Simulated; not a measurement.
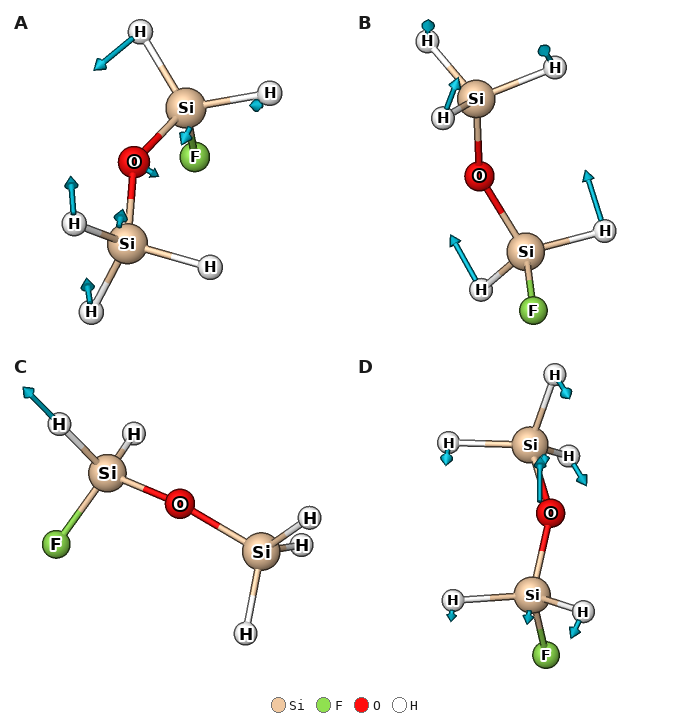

4 normal modes of one molecule or complex, as arrows. Harmonic vibrations computed with RKS PBE0-D4/def2-TZVP at a stationary point of the same level.

Match the panels to the wavenumbers 602 cm⁻¹, 937 cm⁻¹, 1149 cm⁻¹, 2274 cm⁻¹.

Answer. A: 602 cm⁻¹
B: 937 cm⁻¹, angle bending
C: 2274 cm⁻¹, Si–H stretching
D: 1149 cm⁻¹, out-of-phase stretching of 2 O–Si bonds

Time and hardware: the PBE0-D4/def2-TZVP vibrational analysis behind this (9 atoms in its input) took 68 s on 4 threads of Arm Neoverse V1. The host was shared, so the time is rough. The program was a development build.
